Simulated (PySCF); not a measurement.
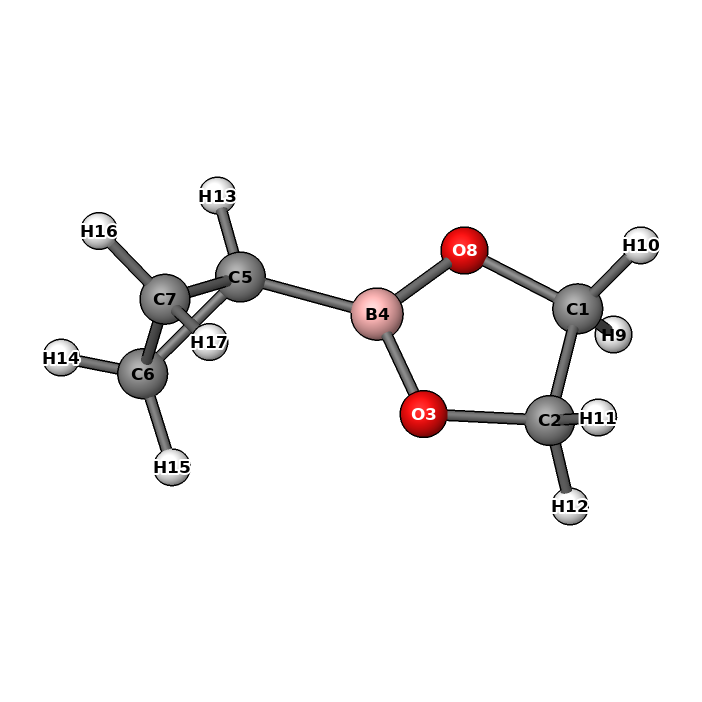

The questions are on isotropic NMR shieldings of the O atoms. The geometry was computed by an optimisation with GFN2-xTB. No frequency run is at hand to confirm it as a minimum. Properties computed with GIAO PBE0/pcSseg-1 NMR shielding, non-relativistic, gas phase (PySCF 2.14.0).

Give the isotropic NMR shieldings of the O atoms atom by atom.

```json
{"atom": "O3", "σ (ppm)": "220.3"}
{"atom": "O8", "σ (ppm)": "207.3"}
```

The geometry is semi-empirical. Around B such bond lengths and angles can be off by a tenth of an ångström or more and by several degrees, and values that hang on the shape move with them.

Timing: the PBE0/pcSseg-1 NMR shielding run behind this (17 atoms in its input) took 87 s on one thread of Intel Xeon at 2.5 GHz, with a peak memory of 0.82 GiB. The host was shared with other jobs, which can slow a run.
